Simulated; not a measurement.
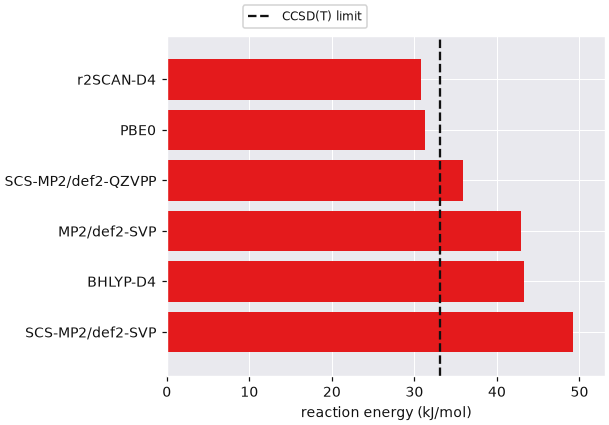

Electronic reaction energy of BSi₂H₇O ([SiH3]BO[SiH3]) + SiH₄S ([SiH3]S) → BSi₂H₇S ([SiH3]BS[SiH3]) + SiH₄O (O[SiH3]) (SMILES in brackets) at several levels (functionals in def2-TZVPP unless a basis is named), isolated molecules at PBE0-D4 triple-zeta geometries, minima by their frequencies, no zero-point or thermal terms. The line is frozen-core CCSD(T) at the basis limit (MP2 extrapolated from triple and quadruple zeta, plus CCSD(T) less MP2 in a smaller set). No dispersion term is added to PBE0. The distance of SCS-MP2/def2-QZVPP, MP2/def2-SVP and SCS-MP2/def2-SVP to the limit includes basis error.

> Which level comes closest to the line (CCSD(T) limit), and which misses most?

Closest PBE0 (31.2 kJ/mol), against 33.1 kJ/mol; farthest SCS-MP2/def2-SVP (49.2 kJ/mol).

> Give the values.

```tsv
level	kJ/mol	less CCSD(T) limit
r2SCAN-D4	30.8	−2.3
PBE0	31.2	−1.8
SCS-MP2/def2-QZVPP	35.9	2.8
MP2/def2-SVP	42.9	9.8
BHLYP-D4	43.2	10.2
SCS-MP2/def2-SVP	49.2	16.1
CCSD(T) limit	33.1	0.0
```

Known limits of this run: one conformer of each flexible molecule.
